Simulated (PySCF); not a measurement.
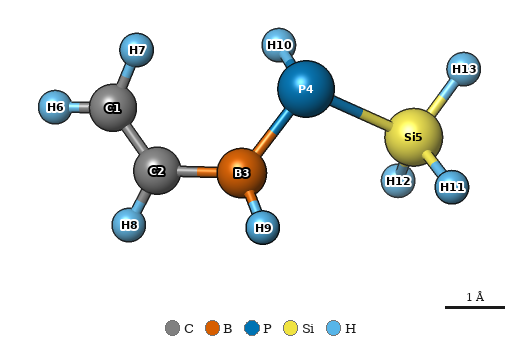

Starting structure of C2H8BPSi. Style: ball-and-stick. Shown at a tilt.

The start comes from GFN2-xTB. Its atoms were then displaced at random by about 0.01 Å.

Method: PBE0-D3(BJ)/def2-SVP geometry optimisation, gas phase (PySCF 2.14.0, density-fitted response routines).

```xyz
13

C     2.5743    0.2937    0.1406
C     1.7797   -0.6735   -0.3205
B     0.3851   -0.4880   -0.9988
P    -0.6527    0.9816   -0.7039
Si   -2.6290    0.0788   -0.0938
H     3.5302    0.1608    0.5557
H     2.2415    1.3470    0.0785
H     2.1993   -1.6718   -0.2527
H     0.0355   -1.2536   -1.7756
H    -0.2523    1.4475    0.5326
H    -3.2310   -0.4975   -1.2767
H    -2.5154   -0.9461    0.9620
H    -3.4595    1.2042    0.4195
```

**What does the optimiser find from here?**

The energy falls by 21.9 kJ/mol in 5 geometry steps. H9 moves most after the best rigid fit: 0.23 Å. By element the largest moves are H 0.23 Å, B 0.13 Å, P 0.11 Å, C 0.06 Å, Si 0.04 Å. Some distances before and after: B3–H9 1.145 → 1.212 Å, B3–P4 1.823 → 1.886 Å, Si5–H11 1.447 → 1.492 Å, C1–H6 1.051 → 1.095 Å. Among the angles between lasting bonds that change: P4–B3–H9 118.3° → 114.6°, C2–C1–H6 125.9° → 122.3°, C2–B3–P4 122.3° → 125.4°.

History of the run:

| step | E − E(0), kJ/mol |
| --- | --- |
| 0 | 0.00 |
| 1 | -20.61 |
| 2 | -21.63 |
| 3 | -21.73 |
| 4 | -21.88 |
| 5 | -21.92 |

The structure at the end:

```xyz
13

C     2.6167    0.3076    0.1009
C     1.8274   -0.6913   -0.3304
B     0.3895   -0.4955   -0.8696
P    -0.6700    1.0454   -0.6216
Si   -2.6477    0.1022   -0.1251
H     3.6550    0.1424    0.4077
H     2.2598    1.3431    0.1436
H     2.2668   -1.6969   -0.3673
H    -0.0954   -1.3290   -1.6031
H    -0.2766    1.5376    0.6552
H    -3.1511   -0.5211   -1.3840
H    -2.5832   -0.9393    0.9451
H    -3.5853    1.1779    0.3158
```

The end point in the same view:

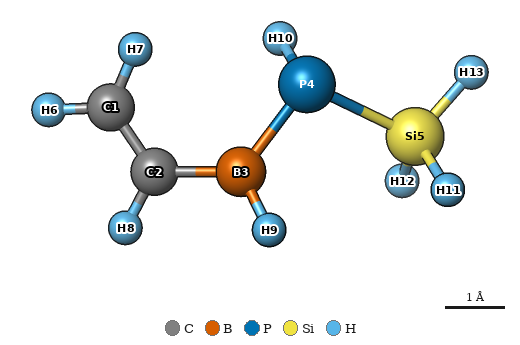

Run time: the PBE0-D3(BJ)/def2-SVP geometry optimisation behind this (13 atoms in its input) took 51 s on one thread of Arm Neoverse N1, with a peak memory of 0.51 GiB. The host was shared, so the time is rough.
